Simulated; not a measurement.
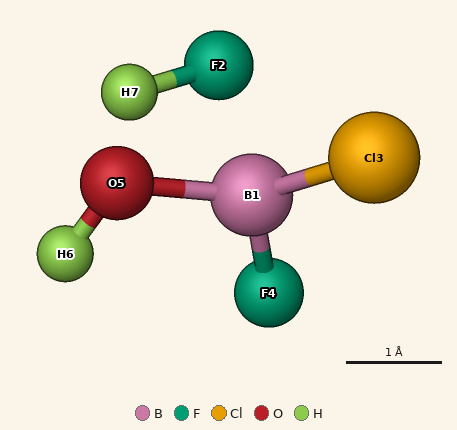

The starting structure (ball-and-stick view, seen at a tilt; atoms are numbered from 1 in the order of the input). Bond lengths as drawn: B–Cl 1.79 Å, B–F 1.35 Å, B–O 1.51 Å, F–H 1.14 Å and H–O 0.98 Å.

Molecular dynamics, with input and output: BH$_{2}$ClOF$_{2}$ (part 1 of 4)

- system: BH$_{2}$ClOF$_{2}$
- method: RKS BLYP/def2-SVP

It belongs to a series of runs on one base structure; here: dynamics from the highest image of the converged band. Figures and captions count atoms from 1; the log counts them from 0 in places.

The program's output:
```
Engine: dft, aarch64-unknown-linux-gnu
Functional definition: BLYP
  parameter beta = 0.0042
  parameter a = 0.04918
  parameter b = 0.132
  parameter c = 0.2533
  parameter d = 0.349
  exchange = b88_x(beta = beta)
  correlation = lyp_c(a = a, b = b, c = c, d = d)
904 factors; their error is unknown
mean field evaluation 1: about -20699.1340 eV, gradient 5.8e1 eV
mean field evaluation 2: about -20686.4807 eV, gradient 1.0e2 eV
mean field evaluation 4: about -20704.4277 eV, gradient 5.3e0 eV
mean field evaluation 8: about -20704.4697 eV, gradient 1.2e-1 eV
mean field evaluation 16: about -20704.4255 eV, gradient 5.6e-5 eV
mean field -20704.42547413 eV, -760.8736022106 hartree, gradient 5.6e-5 eV, S^2 0.000000; 0 other end points of the search recorded, 0 dependent functions left out
the calculation of the forces begins
reference -20704.42573094 eV, -760.8736116481 hartree; 25, 25 occupied and 59, 59 virtual orbitals, 904 factors
md step     0: t =     0.00 fs  T =   100.0 K  F+E_penalty+E_count = -20704.42547413 eV  E_kin = 0.064630 eV  conserved = -20704.36084413 eV  (26 SCF iters)
these checks for a lower state are left out or cut short: starts, cluster_reference, orbital_swaps, neighbouring_geometries, increment
904 factors; their error is unknown
mean field -20704.42362138 eV, -760.8735341232 hartree, gradient 1.7e-5 eV, S^2 0.000000; 0 other end points of the search recorded, 0 dependent functions left out
the calculation of the forces begins
reference -20704.42387803 eV, -760.8735435551 hartree; 25, 25 occupied and 59, 59 virtual orbitals, 904 factors
md step     1: t =     0.50 fs  T =    97.2 K  F+E_penalty+E_count = -20704.42362138 eV  E_kin = 0.062809 eV  conserved = -20704.36081285 eV  (30 SCF iters)
[... from here on the SCF iterations and repeated set-up lines of each step are left out, up to the last step ...]
md step     2: t =     1.00 fs  T =    89.9 K  F+E_penalty+E_count = -20704.41881443 eV  E_kin = 0.058093 eV  conserved = -20704.36072111 eV  (29 SCF iters)
md step     3: t =     1.50 fs  T =    80.3 K  F+E_penalty+E_count = -20704.41249796 eV  E_kin = 0.051891 eV  conserved = -20704.36060725 eV  (29 SCF iters)
md step     4: t =     2.00 fs  T =    71.0 K  F+E_penalty+E_count = -20704.40643938 eV  E_kin = 0.045914 eV  conserved = -20704.36052499 eV  (30 SCF iters)
md step     5: t =     2.50 fs  T =    64.1 K  F+E_penalty+E_count = -20704.40191379 eV  E_kin = 0.041403 eV  conserved = -20704.36051087 eV  (29 SCF iters)
md step     6: t =     3.00 fs  T =    59.7 K  F+E_penalty+E_count = -20704.39915050 eV  E_kin = 0.038589 eV  conserved = -20704.36056161 eV  (30 SCF iters)
md step     7: t =     3.50 fs  T =    56.9 K  F+E_penalty+E_count = -20704.39738561 eV  E_kin = 0.036750 eV  conserved = -20704.36063597 eV  (30 SCF iters)
md step     8: t =     4.00 fs  T =    53.8 K  F+E_penalty+E_count = -20704.39547055 eV  E_kin = 0.034785 eV  conserved = -20704.36068596 eV  (29 SCF iters)
md step     9: t =     4.50 fs  T =    49.4 K  F+E_penalty+E_count = -20704.39261089 eV  E_kin = 0.031927 eV  conserved = -20704.36068362 eV  (29 SCF iters)
md step    10: t =     5.00 fs  T =    43.6 K  F+E_penalty+E_count = -20704.38880951 eV  E_kin = 0.028178 eV  conserved = -20704.36063196 eV  (29 SCF iters)
md step    11: t =     5.50 fs  T =    37.6 K  F+E_penalty+E_count = -20704.38483977 eV  E_kin = 0.024283 eV  conserved = -20704.36055645 eV  (30 SCF iters)
md step    12: t =     6.00 fs  T =    33.1 K  F+E_penalty+E_count = -20704.38186109 eV  E_kin = 0.021371 eV  conserved = -20704.36048964 eV  (30 SCF iters)
md step    13: t =     6.50 fs  T =    31.6 K  F+E_penalty+E_count = -20704.38091101 eV  E_kin = 0.020453 eV  conserved = -20704.36045790 eV  (31 SCF iters)
md step    14: t =     7.00 fs  T =    34.1 K  F+E_penalty+E_count = -20704.38248333 eV  E_kin = 0.022009 eV  conserved = -20704.36047459 eV  (30 SCF iters)
md step    15: t =     7.50 fs  T =    39.9 K  F+E_penalty+E_count = -20704.38631497 eV  E_kin = 0.025779 eV  conserved = -20704.36053644 eV  (30 SCF iters)
md step    16: t =     8.00 fs  T =    47.7 K  F+E_penalty+E_count = -20704.39143430 eV  E_kin = 0.030809 eV  conserved = -20704.36062529 eV  (30 SCF iters)
md step    17: t =     8.50 fs  T =    55.3 K  F+E_penalty+E_count = -20704.39645964 eV  E_kin = 0.035750 eV  conserved = -20704.36071010 eV  (28 SCF iters)
md step    18: t =     9.00 fs  T =    60.9 K  F+E_penalty+E_count = -20704.40009061 eV  E_kin = 0.039334 eV  conserved = -20704.36075620 eV  (29 SCF iters)
md step    19: t =     9.50 fs  T =    63.3 K  F+E_penalty+E_count = -20704.40164749 eV  E_kin = 0.040908 eV  conserved = -20704.36073927 eV  (30 SCF iters)
md step    20: t =    10.00 fs  T =    63.1 K  F+E_penalty+E_count = -20704.40143556 eV  E_kin = 0.040775 eV  conserved = -20704.36066094 eV  (29 SCF iters)
md step    21: t =    10.50 fs  T =    62.1 K  F+E_penalty+E_count = -20704.40069985 eV  E_kin = 0.040144 eV  conserved = -20704.36055553 eV  (30 SCF iters)
md step    22: t =    11.00 fs  T =    62.8 K  F+E_penalty+E_count = -20704.40108550 eV  E_kin = 0.040609 eV  conserved = -20704.36047638 eV  (30 SCF iters)
md step    23: t =    11.50 fs  T =    67.1 K  F+E_penalty+E_count = -20704.40382260 eV  E_kin = 0.043358 eV  conserved = -20704.36046486 eV  (28 SCF iters)
md step    24: t =    12.00 fs  T =    75.2 K  F+E_penalty+E_count = -20704.40910109 eV  E_kin = 0.048578 eV  conserved = -20704.36052316 eV  (29 SCF iters)
md step    25: t =    12.50 fs  T =    85.8 K  F+E_penalty+E_count = -20704.41603708 eV  E_kin = 0.055424 eV  conserved = -20704.36061356 eV  (29 SCF iters)
md step    26: t =    13.00 fs  T =    96.8 K  F+E_penalty+E_count = -20704.42323939 eV  E_kin = 0.062554 eV  conserved = -20704.36068493 eV  (30 SCF iters)
md step    27: t =    13.50 fs  T =   106.6 K  F+E_penalty+E_count = -20704.42958894 eV  E_kin = 0.068886 eV  conserved = -20704.36070331 eV  (30 SCF iters)
md step    28: t =    14.00 fs  T =   114.7 K  F+E_penalty+E_count = -20704.43477102 eV  E_kin = 0.074105 eV  conserved = -20704.36066648 eV  (30 SCF iters)
md step    29: t =    14.50 fs  T =   121.8 K  F+E_penalty+E_count = -20704.43933718 eV  E_kin = 0.078742 eV  conserved = -20704.36059544 eV  (30 SCF iters)
md step    30: t =    15.00 fs  T =   129.8 K  F+E_penalty+E_count = -20704.44438355 eV  E_kin = 0.083862 eV  conserved = -20704.36052180 eV  (30 SCF iters)
md step    31: t =    15.50 fs  T =   140.2 K  F+E_penalty+E_count = -20704.45106460 eV  E_kin = 0.090591 eV  conserved = -20704.36047311 eV  (29 SCF iters)
md step    32: t =    16.00 fs  T =   154.3 K  F+E_penalty+E_count = -20704.46016015 eV  E_kin = 0.099696 eV  conserved = -20704.36046410 eV  (29 SCF iters)
md step    33: t =    16.50 fs  T =   172.3 K  F+E_penalty+E_count = -20704.47182819 eV  E_kin = 0.111332 eV  conserved = -20704.36049633 eV  (28 SCF iters)
md step    34: t =    17.00 fs  T =   193.5 K  F+E_penalty+E_count = -20704.48558540 eV  E_kin = 0.125028 eV  conserved = -20704.36055718 eV  (29 SCF iters)
md step    35: t =    17.50 fs  T =   216.5 K  F+E_penalty+E_count = -20704.50051597 eV  E_kin = 0.139893 eV  conserved = -20704.36062253 eV  (29 SCF iters)
md step    36: t =    18.00 fs  T =   239.8 K  F+E_penalty+E_count = -20704.51565780 eV  E_kin = 0.154994 eV  conserved = -20704.36066400 eV  (28 SCF iters)
md step    37: t =    18.50 fs  T =   262.7 K  F+E_penalty+E_count = -20704.53045295 eV  E_kin = 0.169793 eV  conserved = -20704.36065949 eV  (26 SCF iters)
md step    38: t =    19.00 fs  T =   285.4 K  F+E_penalty+E_count = -20704.54508446 eV  E_kin = 0.184477 eV  conserved = -20704.36060696 eV  (29 SCF iters)
md step    39: t =    19.50 fs  T =   309.4 K  F+E_penalty+E_count = -20704.56049549 eV  E_kin = 0.199964 eV  conserved = -20704.36053109 eV  (29 SCF iters)
md step    40: t =    20.00 fs  T =   336.6 K  F+E_penalty+E_count = -20704.57799566 eV  E_kin = 0.217521 eV  conserved = -20704.36047467 eV  (28 SCF iters)
md step    41: t =    20.50 fs  T =   368.4 K  F+E_penalty+E_count = -20704.59860130 eV  E_kin = 0.238129 eV  conserved = -20704.36047272 eV  (29 SCF iters)
md step    42: t =    21.00 fs  T =   405.3 K  F+E_penalty+E_count = -20704.62249744 eV  E_kin = 0.261971 eV  conserved = -20704.36052686 eV  (27 SCF iters)
md step    43: t =    21.50 fs  T =   446.2 K  F+E_penalty+E_count = -20704.64900087 eV  E_kin = 0.288399 eV  conserved = -20704.36060171 eV  (27 SCF iters)
md step    44: t =    22.00 fs  T =   489.6 K  F+E_penalty+E_count = -20704.67707675 eV  E_kin = 0.316427 eV  conserved = -20704.36064949 eV  (28 SCF iters)
md step    45: t =    22.50 fs  T =   534.4 K  F+E_penalty+E_count = -20704.70604693 eV  E_kin = 0.345403 eV  conserved = -20704.36064439 eV  (29 SCF iters)
md step    46: t =    23.00 fs  T =   580.8 K  F+E_penalty+E_count = -20704.73598909 eV  E_kin = 0.375390 eV  conserved = -20704.36059872 eV  (26 SCF iters)
md step    47: t =    23.50 fs  T =   629.8 K  F+E_penalty+E_count = -20704.76757996 eV  E_kin = 0.407029 eV  conserved = -20704.36055093 eV  (28 SCF iters)
md step    48: t =    24.00 fs  T =   682.4 K  F+E_penalty+E_count = -20704.80154164 eV  E_kin = 0.441003 eV  conserved = -20704.36053882 eV  (28 SCF iters)
md step    49: t =    24.50 fs  T =   738.8 K  F+E_penalty+E_count = -20704.83808189 eV  E_kin = 0.477503 eV  conserved = -20704.36057841 eV  (28 SCF iters)
md step    50: t =    25.00 fs  T =   798.4 K  F+E_penalty+E_count = -20704.87664958 eV  E_kin = 0.515990 eV  conserved = -20704.36065982 eV  (26 SCF iters)
md step    51: t =    25.50 fs  T =   859.2 K  F+E_penalty+E_count = -20704.91606819 eV  E_kin = 0.555309 eV  conserved = -20704.36075929 eV  (27 SCF iters)
md step    52: t =    26.00 fs  T =   919.1 K  F+E_penalty+E_count = -20704.95488472 eV  E_kin = 0.594030 eV  conserved = -20704.36085448 eV  (28 SCF iters)
md step    53: t =    26.50 fs  T =   976.0 K  F+E_penalty+E_count = -20704.99172479 eV  E_kin = 0.630795 eV  conserved = -20704.36092953 eV  (28 SCF iters)
md step    54: t =    27.00 fs  T =  1028.3 K  F+E_penalty+E_count = -20705.02555142 eV  E_kin = 0.664576 eV  conserved = -20704.36097510 eV  (28 SCF iters)
md step    55: t =    27.50 fs  T =  1075.1 K  F+E_penalty+E_count = -20705.05581428 eV  E_kin = 0.694825 eV  conserved = -20704.36098890 eV  (27 SCF iters)
md step    56: t =    28.00 fs  T =  1116.4 K  F+E_penalty+E_count = -20705.08247700 eV  E_kin = 0.721497 eV  conserved = -20704.36097955 eV  (26 SCF iters)
md step    57: t =    28.50 fs  T =  1152.5 K  F+E_penalty+E_count = -20705.10585688 eV  E_kin = 0.744885 eV  conserved = -20704.36097230 eV  (27 SCF iters)
md step    58: t =    29.00 fs  T =  1184.0 K  F+E_penalty+E_count = -20705.12621406 eV  E_kin = 0.765209 eV  conserved = -20704.36100535 eV  (28 SCF iters)
md step    59: t =    29.50 fs  T =  1210.1 K  F+E_penalty+E_count = -20705.14317942 eV  E_kin = 0.782074 eV  conserved = -20704.36110552 eV  (27 SCF iters)
md step    60: t =    30.00 fs  T =  1228.7 K  F+E_penalty+E_count = -20705.15536435 eV  E_kin = 0.794102 eV  conserved = -20704.36126189 eV  (27 SCF iters)
md step    61: t =    30.50 fs  T =  1236.5 K  F+E_penalty+E_count = -20705.16055611 eV  E_kin = 0.799141 eV  conserved = -20704.36141528 eV  (27 SCF iters)
md step    62: t =    31.00 fs  T =  1230.3 K  F+E_penalty+E_count = -20705.15662384 eV  E_kin = 0.795138 eV  conserved = -20704.36148590 eV  (27 SCF iters)
md step    63: t =    31.50 fs  T =  1208.9 K  F+E_penalty+E_count = -20705.14271905 eV  E_kin = 0.781296 eV  conserved = -20704.36142321 eV  (28 SCF iters)
md step    64: t =    32.00 fs  T =  1174.0 K  F+E_penalty+E_count = -20705.12002217 eV  E_kin = 0.758778 eV  conserved = -20704.36124409 eV  (28 SCF iters)
md step    65: t =    32.50 fs  T =  1130.2 K  F+E_penalty+E_count = -20705.09149151 eV  E_kin = 0.730469 eV  conserved = -20704.36102287 eV  (28 SCF iters)
md step    66: t =    33.00 fs  T =  1083.0 K  F+E_penalty+E_count = -20705.06075696 eV  E_kin = 0.699917 eV  conserved = -20704.36084003 eV  (27 SCF iters)
md step    67: t =    33.50 fs  T =  1037.0 K  F+E_penalty+E_count = -20705.03091211 eV  E_kin = 0.670182 eV  conserved = -20704.36073050 eV  (28 SCF iters)
md step    68: t =    34.00 fs  T =   995.3 K  F+E_penalty+E_count = -20705.00396570 eV  E_kin = 0.643294 eV  conserved = -20704.36067127 eV  (27 SCF iters)
md step    69: t =    34.50 fs  T =   960.1 K  F+E_penalty+E_count = -20704.98112754 eV  E_kin = 0.620511 eV  conserved = -20704.36061688 eV  (27 SCF iters)
md step    70: t =    35.00 fs  T =   932.9 K  F+E_penalty+E_count = -20704.96346457 eV  E_kin = 0.602925 eV  conserved = -20704.36053941 eV  (27 SCF iters)
md step    71: t =    35.50 fs  T =   915.8 K  F+E_penalty+E_count = -20704.95234639 eV  E_kin = 0.591907 eV  conserved = -20704.36043983 eV  (27 SCF iters)
md step    72: t =    36.00 fs  T =   911.5 K  F+E_penalty+E_count = -20704.94944433 eV  E_kin = 0.589103 eV  conserved = -20704.36034132 eV  (28 SCF iters)
md step    73: t =    36.50 fs  T =   922.3 K  F+E_penalty+E_count = -20704.95638459 eV  E_kin = 0.596110 eV  conserved = -20704.36027476 eV  (27 SCF iters)
md step    74: t =    37.00 fs  T =   950.0 K  F+E_penalty+E_count = -20704.97426697 eV  E_kin = 0.613997 eV  conserved = -20704.36026976 eV  (28 SCF iters)
md step    75: t =    37.50 fs  T =   994.6 K  F+E_penalty+E_count = -20705.00317305 eV  E_kin = 0.642819 eV  conserved = -20704.36035449 eV  (26 SCF iters)
md step    76: t =    38.00 fs  T =  1053.9 K  F+E_penalty+E_count = -20705.04170537 eV  E_kin = 0.681157 eV  conserved = -20704.36054857 eV  (27 SCF iters)
md step    77: t =    38.50 fs  T =  1123.1 K  F+E_penalty+E_count = -20705.08668630 eV  E_kin = 0.725840 eV  conserved = -20704.36084601 eV  (26 SCF iters)
md step    78: t =    39.00 fs  T =  1194.6 K  F+E_penalty+E_count = -20705.13328402 eV  E_kin = 0.772087 eV  conserved = -20704.36119707 eV  (27 SCF iters)
md step    79: t =    39.50 fs  T =  1259.9 K  F+E_penalty+E_count = -20705.17581419 eV  E_kin = 0.814302 eV  conserved = -20704.36151259 eV  (27 SCF iters)
md step    80: t =    40.00 fs  T =  1311.2 K  F+E_penalty+E_count = -20705.20913250 eV  E_kin = 0.847433 eV  conserved = -20704.36169952 eV  (27 SCF iters)
md step    81: t =    40.50 fs  T =  1343.6 K  F+E_penalty+E_count = -20705.23007096 eV  E_kin = 0.868359 eV  conserved = -20704.36171157 eV  (27 SCF iters)
md step    82: t =    41.00 fs  T =  1356.3 K  F+E_penalty+E_count = -20705.23815423 eV  E_kin = 0.876574 eV  conserved = -20704.36157982 eV  (27 SCF iters)
md step    83: t =    41.50 fs  T =  1351.9 K  F+E_penalty+E_count = -20705.23514175 eV  E_kin = 0.873745 eV  conserved = -20704.36139692 eV  (26 SCF iters)
md step    84: t =    42.00 fs  T =  1334.4 K  F+E_penalty+E_count = -20705.22365522 eV  E_kin = 0.862399 eV  conserved = -20704.36125605 eV  (27 SCF iters)
md step    85: t =    42.50 fs  T =  1306.8 K  F+E_penalty+E_count = -20705.20577931 eV  E_kin = 0.844587 eV  conserved = -20704.36119193 eV  (27 SCF iters)
md step    86: t =    43.00 fs  T =  1270.8 K  F+E_penalty+E_count = -20705.18249850 eV  E_kin = 0.821325 eV  conserved = -20704.36117318 eV  (27 SCF iters)
md step    87: t =    43.50 fs  T =  1227.0 K  F+E_penalty+E_count = -20705.15413364 eV  E_kin = 0.792995 eV  conserved = -20704.36113819 eV  (27 SCF iters)
md step    88: t =    44.00 fs  T =  1176.2 K  F+E_penalty+E_count = -20705.12124327 eV  E_kin = 0.760200 eV  conserved = -20704.36104364 eV  (27 SCF iters)
md step    89: t =    44.50 fs  T =  1120.9 K  F+E_penalty+E_count = -20705.08529025 eV  E_kin = 0.724406 eV  conserved = -20704.36088396 eV  (28 SCF iters)
md step    90: t =    45.00 fs  T =  1064.6 K  F+E_penalty+E_count = -20705.04875329 eV  E_kin = 0.688070 eV  conserved = -20704.36068341 eV  (27 SCF iters)
md step    91: t =    45.50 fs  T =  1012.4 K  F+E_penalty+E_count = -20705.01476921 eV  E_kin = 0.654290 eV  conserved = -20704.36047955 eV  (28 SCF iters)
md step    92: t =    46.00 fs  T =   968.9 K  F+E_penalty+E_count = -20704.98653754 eV  E_kin = 0.626223 eV  conserved = -20704.36031436 eV  (28 SCF iters)
md step    93: t =    46.50 fs  T =   938.3 K  F+E_penalty+E_count = -20704.96664792 eV  E_kin = 0.606420 eV  conserved = -20704.36022835 eV  (27 SCF iters)
md step    94: t =    47.00 fs  T =   922.5 K  F+E_penalty+E_count = -20704.95643514 eV  E_kin = 0.596185 eV  conserved = -20704.36025034 eV  (28 SCF iters)
md step    95: t =    47.50 fs  T =   920.8 K  F+E_penalty+E_count = -20704.95552690 eV  E_kin = 0.595144 eV  conserved = -20704.36038301 eV  (28 SCF iters)
md step    96: t =    48.00 fs  T =   930.3 K  F+E_penalty+E_count = -20704.96183715 eV  E_kin = 0.601251 eV  conserved = -20704.36058590 eV  (28 SCF iters)
md step    97: t =    48.50 fs  T =   946.1 K  F+E_penalty+E_count = -20704.97222165 eV  E_kin = 0.611441 eV  conserved = -20704.36078028 eV  (27 SCF iters)
md step    98: t =    49.00 fs  T =   963.7 K  F+E_penalty+E_count = -20704.98369489 eV  E_kin = 0.622811 eV  conserved = -20704.36088371 eV  (29 SCF iters)
md step    99: t =    49.50 fs  T =   980.7 K  F+E_penalty+E_count = -20704.99467597 eV  E_kin = 0.633817 eV  conserved = -20704.36085917 eV  (28 SCF iters)
md step   100: t =    50.00 fs  T =   997.6 K  F+E_penalty+E_count = -20705.00551916 eV  E_kin = 0.644772 eV  conserved = -20704.36074718 eV  (27 SCF iters)
md step   101: t =    50.50 fs  T =  1016.9 K  F+E_penalty+E_count = -20705.01787525 eV  E_kin = 0.657228 eV  conserved = -20704.36064700 eV  (28 SCF iters)
md step   102: t =    51.00 fs  T =  1040.6 K  F+E_penalty+E_count = -20705.03319050 eV  E_kin = 0.672541 eV  conserved = -20704.36064996 eV  (28 SCF iters)
md step   103: t =    51.50 fs  T =  1068.5 K  F+E_penalty+E_count = -20705.05133660 eV  E_kin = 0.690562 eV  conserved = -20704.36077424 eV  (28 SCF iters)
md step   104: t =    52.00 fs  T =  1097.6 K  F+E_penalty+E_count = -20705.07031868 eV  E_kin = 0.709357 eV  conserved = -20704.36096163 eV  (27 SCF iters)
md step   105: t =    52.50 fs  T =  1123.4 K  F+E_penalty+E_count = -20705.08715552 eV  E_kin = 0.726032 eV  conserved = -20704.36112402 eV  (27 SCF iters)
md step   106: t =    53.00 fs  T =  1141.9 K  F+E_penalty+E_count = -20705.09921688 eV  E_kin = 0.738014 eV  conserved = -20704.36120239 eV  (28 SCF iters)
md step   107: t =    53.50 fs  T =  1151.1 K  F+E_penalty+E_count = -20705.10516776 eV  E_kin = 0.743981 eV  conserved = -20704.36118685 eV  (27 SCF iters)
md step   108: t =    54.00 fs  T =  1151.3 K  F+E_penalty+E_count = -20705.10517607 eV  E_kin = 0.744073 eV  conserved = -20704.36110320 eV  (28 SCF iters)
md step   109: t =    54.50 fs  T =  1144.3 K  F+E_penalty+E_count = -20705.10053235 eV  E_kin = 0.739538 eV  conserved = -20704.36099462 eV  (28 SCF iters)
md step   110: t =    55.00 fs  T =  1132.7 K  F+E_penalty+E_count = -20705.09297159 eV  E_kin = 0.732065 eV  conserved = -20704.36090657 eV  (27 SCF iters)
md step   111: t =    55.50 fs  T =  1118.8 K  F+E_penalty+E_count = -20705.08392920 eV  E_kin = 0.723049 eV  conserved = -20704.36087990 eV  (27 SCF iters)
md step   112: t =    56.00 fs  T =  1103.1 K  F+E_penalty+E_count = -20705.07389556 eV  E_kin = 0.712961 eV  conserved = -20704.36093504 eV  (28 SCF iters)
```

Timing: the BLYP/def2-SVP dynamics run behind this (7 atoms in its input) needed 3.8 min of wall time on 2 threads of Arm Neoverse V1, with a peak memory of 0.11 GiB. Command: `dft run input.yaml --threads 2 --pin off --max-ram 3072MiB --backend cpu --events-out ev --progress --plain --runs-dir out`. The host was shared, and the program was a development build.
